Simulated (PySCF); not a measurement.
**C2H2O (ethenone): levels of theory compared**

Wanted: a comparison of 4 runs (CAM-B3LYP/aug-cc-pVDZ, M06-2X/aug-cc-pVDZ, wB97X/aug-cc-pVDZ, SCS-MP2/aug-cc-pVDZ) of C2H2O (ethenone). Input form: a Python script.

Program for the calculation: PySCF 2.14.0.

1 further run of the same task is left out (set aside as unsound or not needed).

## 1. The system as given

C2H2O: 5 atoms, total charge 0, spin state singlet. SMILES: `C=C=O`. The coordinates come from a PBE0-D4/def2-TZVP relaxation.

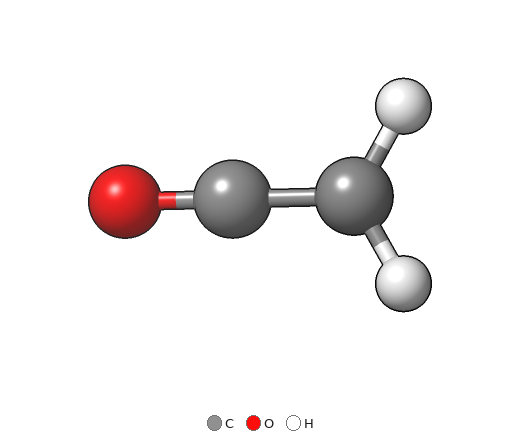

Viewed from a chosen angle; carbon grey, oxygen red, hydrogen white.

## 2. The energy at CAM-B3LYP/aug-cc-pVDZ (run 1)

input.py

```python
from pyscf import gto, dft

mol = gto.M(
    atom='''
C     -0.361800     0.279000    -0.270700
C      0.535300    -0.429800     0.362500
O      1.329000    -1.057000     0.922700
H     -1.204100    -0.217300    -0.729100
H     -0.248500     1.351400    -0.326800
''',
    max_memory=1860,
    spin=0,
    basis='aug-cc-pvdz',
    verbose=4,
)

mf = dft.RKS(mol)
mf.xc = 'cam-b3lyp'
mf.conv_tol = 1e-10
mf.grids.level = 5
mf.kernel()
if not mf.converged:
    mf = mf.newton().run(mf.mo_coeff, mf.mo_occ)

e_tot = mf.e_tot
print('E(%s) = %.9f' % ('CAM-B3LYP', e_tot))
```

Launch:

```console
$ OMP_NUM_THREADS=1 python input.py
```

Output:

```text
PySCF version 2.14.0

[... 73 lines left out ...]
converged SCF energy = -152.550338757241
E(CAM-B3LYP) = -152.550338757
```

Wall time 14 s (1 thread of Arm Neoverse V2, shared host); peak memory 0.41 GiB.

## 3. A single-point energy at M06-2X/aug-cc-pVDZ (run 2)

input.py

```python
from pyscf import gto, dft

mol = gto.Mole()
mol.atom = '''
C     -0.361800     0.279000    -0.270700
C      0.535300    -0.429800     0.362500
O      1.329000    -1.057000     0.922700
H     -1.204100    -0.217300    -0.729100
H     -0.248500     1.351400    -0.326800
'''
mol.basis = 'aug-cc-pvdz'
mol.max_memory = 1860
mol.verbose = 3
mol.build()

mf = dft.RKS(mol)
mf.xc = 'm06-2x'
mf.grids.level = 5
mf.conv_tol = 1e-10
mf.kernel()
if not mf.converged:
    mf = mf.newton().run(mf.mo_coeff, mf.mo_occ)

etot = mf.e_tot
print('E(%s) = %.9f' % ('M06-2X', etot))
```

Launch:

```console
$ OMP_NUM_THREADS=1 python input.py
```

Output:

```text
converged SCF energy = -152.560135094614
E(M06-2X) = -152.560135095
```

It took 23 s on 1 thread of Arm Neoverse V2, shared host; peak memory 0.47 GiB.

Run 3 isn't shown in full; the table further down has it.

## 4. A single-point energy at SCS-MP2/aug-cc-pVDZ (run 4)

run.py

```python
from pyscf import gto, mp

mol = gto.M(
    atom='''
C     -0.683703     0.527234    -0.511549
C      1.011570    -0.812204     0.685026
O      2.511446    -1.997441     1.743650
H     -2.275419    -0.410637    -1.377799
H     -0.469597     2.553776    -0.617562
''',
    unit='bohr',
    charge=0,
    spin=0,
    verbose=3,
    basis='aug-cc-pvdz',
    max_memory=1860,
)

calc0 = mol.RHF()
calc0.conv_tol = 1e-10
calc0.kernel()
if not calc0.converged:
    calc0 = calc0.newton().run(calc0.mo_coeff, calc0.mo_occ)

pt = mp.MP2(calc0, frozen=3).run()
etot = calc0.e_tot + 1.2 * pt.e_corr_os + pt.e_corr_ss / 3
print('Final energy', etot)
```

Launch:

```console
$ OMP_NUM_THREADS=1 python run.py
```

Output:

```text
converged SCF energy = -151.748712072506
E(RMP2) = -152.202799567162  E_corr = -0.454087494656212
E(SCS-RMP2) = -152.190757075522  E_corr = -0.442045003015457
Final energy -152.19075707552165
```

It took 1.5 s on 1 thread of Arm Neoverse V2, shared host; peak memory 0.19 GiB.

## 5. Overview of the runs

```
run                  level  integration grid  frozen core orbitals  energy (Eh)  dipole moment (D) of the reference  HOMO energy (eV)  LUMO energy (eV)  wall time
  1  CAM-B3LYP/aug-cc-pVDZ                 5                     –  -152.550339                                1.52             -8.48              0.21       14 s
  2     M06-2X/aug-cc-pVDZ                 5                     –  -152.560135                                1.52             -8.30             -0.11       23 s
  3      wB97X/aug-cc-pVDZ                 5                     –  -152.577341                                1.49             -9.48              1.17       14 s
  4    SCS-MP2/aug-cc-pVDZ                 –                     3  -152.190757                                1.77             -9.98              0.93      1.5 s
```

## 6. What came out

| quantity | value |
| --- | --- |
| run 4: total energy | -152.19076 Eh |
| run 4: dipole moment (Hartree–Fock density) | 1.77 D |
| run 4: HOMO energy (Hartree–Fock orbitals) | -9.98 eV |
| run 4: LUMO energy (Hartree–Fock orbitals) | 0.93 eV |
| run 4: HOMO–LUMO gap (Hartree–Fock orbitals) | 10.91 eV |
| run 4: correlation energy (3 core orbitals frozen) | -442.0 mEh |

In words: Over runs 1, 2, 3 the dipole moment (its size) runs from 1.49 D (wB97X/aug-cc-pVDZ) to 1.52 D (CAM-B3LYP/aug-cc-pVDZ). Over runs 1, 2, 3 the HOMO–LUMO gap runs from 8.20 eV (M06-2X/aug-cc-pVDZ) to 10.65 eV (wB97X/aug-cc-pVDZ). Totals of different functionals can't be ranked against each other. All runs together took 53 s, the longest 23 s.
